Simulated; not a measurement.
# Layer-resolved density of states of B/Ir(110)

The density of states of B/Ir(110), projected onto the atoms of each layer (PBE, 4 × 6 k-points in the plane). Symbols along the top name the layers, the dashed line is the Fermi level. The brightest or darkest 1 % of values share one colour.

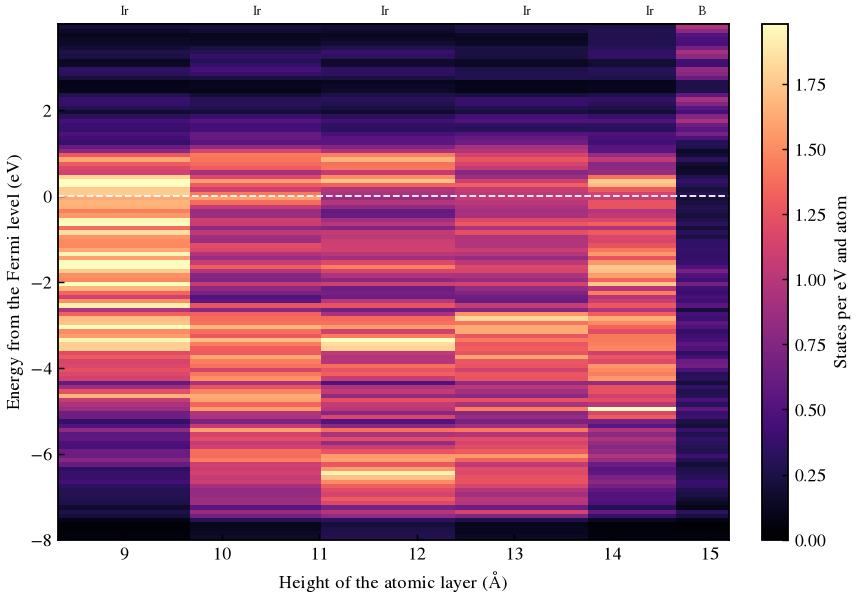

Within 1 eV of the Fermi level the Ir layer at 9.0 Å has the most states, 1.65 per eV and atom, and the B layer at 14.9 Å the fewest, 0.25. There is one B atom to 20.9 Å² of surface. B sits on the upper face alone. The lower face is bare. Spin–orbit coupling is left out.

Values given without a source come from calculations.

Cost of the run (relaxation of atoms and DOS, PBE, BIr10, 22 atoms, k-mesh 4×6×1, cutoff 420 eV): 11 min of wall time on 4 threads of Arm Neoverse V1, shared host.
